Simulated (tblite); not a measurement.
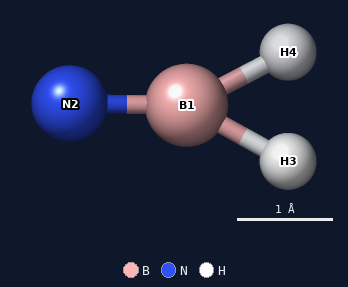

Fig. 1: The structure (ball-and-stick view, seen at a tilt; atoms are numbered from 1 in the order of the input).

# Run report: BNH2 (charge +1), frequency calculation

The run: frequency calculation of BNH2, charge +1, multiplicity 2. Method and program: GFN2-xTB harmonic vibrations, gas phase (tblite 0.8.0).

The input:
```
{"job": {"kind": "ir", "xc": "GFN2-xTB", "basis": "xTB"}, "charge": 1, "multiplicity": 2}
B      0.230328    -0.014466    -0.282538
N      1.427579    -0.131730    -0.553883
H     -0.826371     0.596192    -0.343501
H     -0.792229    -0.421989     0.249540
```

The first line tells a small driver script what to run in tblite; the rest is the geometry in Å.

Command:
```bash
OMP_NUM_THREADS=1 python <driver script> task.json out
```

Output:
```
mode    cm-1     km/mol
  1     449.6     72.07
  2     495.6     78.73
  3     797.8    196.79
  4    1880.5    139.21
  5    1894.1     54.29
  6    2411.1    108.49
ZPE 47.424  H(298)-E 58.844  G(298)-E -8.790 kJ/mol  S 226.84 J/(mol K)
```

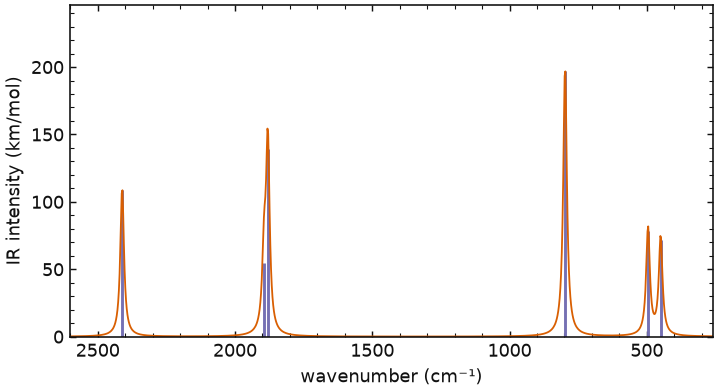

Fig. 2: Harmonic infrared spectrum, unscaled: sticks (degenerate modes added up, dark ones marked on the axis) with a Lorentzian envelope of 16 cm⁻¹ full width, scaled to the tallest stick. 6 modes from 450 to 2411 cm⁻¹, none imaginary. The strongest line is at 798 cm⁻¹ (197 km/mol). All modes, in cm⁻¹ (km/mol): 450 (72), 496 (79), 798 (197), 1880 (139), 1894 (54), 2411 (108).

Summary:

```csv
quantity,value
outcome,converged
total energy,−122.3593 eV
zero-point energy,11.3350 kcal/mol
hardware,"1 CPU thread, shared host"
peak memory,0.33 GiB
```

Timing: the GFN2-xTB harmonic vibrations run behind this (4 atoms in its input) needed 0.06 s on one thread of Arm Neoverse V1. The machine was shared with other jobs.
